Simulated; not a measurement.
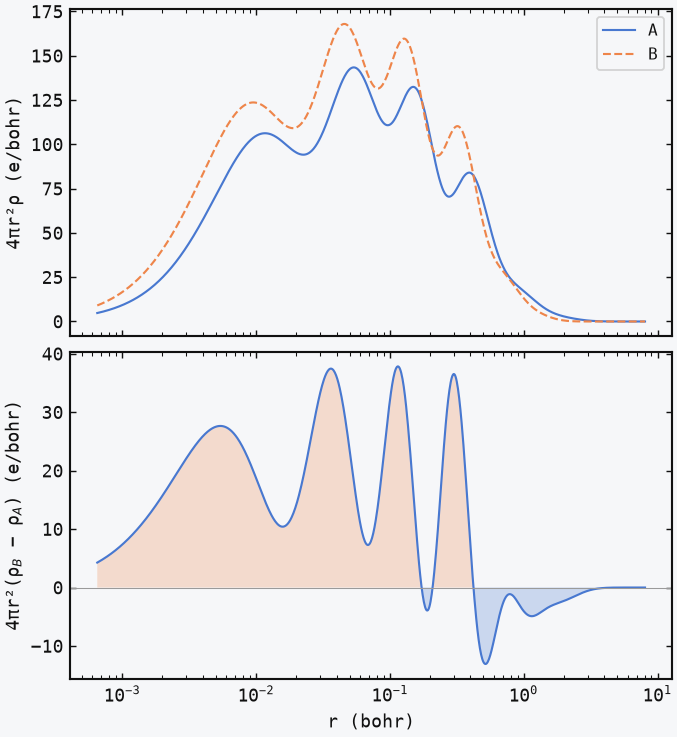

Two nuclei with the same 73 electrons, [Xe] 4f14 5d3 6s2 (high spin), were computed: Fr¹⁴⁺; Ir⁴⁺. Level of theory: scalar-relativistic Kohn-Sham, BLYP, spin-polarised, spherical densities, finite nucleus. Computed with the in-house radial solver.

The plot shows both radial densities and the radial density of run B less that of run A; on the logarithmic r axis, areas aren't charges.

Question: Assign A and B and describe the change of the density.

Answer: A is Ir⁴⁺; B is Fr¹⁴⁺. B holds 8.3 electrons more than A where the difference is positive (most at r = 0.11 bohr) and 8.3 electrons fewer where it is negative (most at r = 0.52 bohr), with no net change. The larger nuclear charge draws every shell in.

Time and hardware: of two timed runs behind this, the shorter took 0.28 s of wall time and the longer 0.3 s, on one thread (processor not recorded).
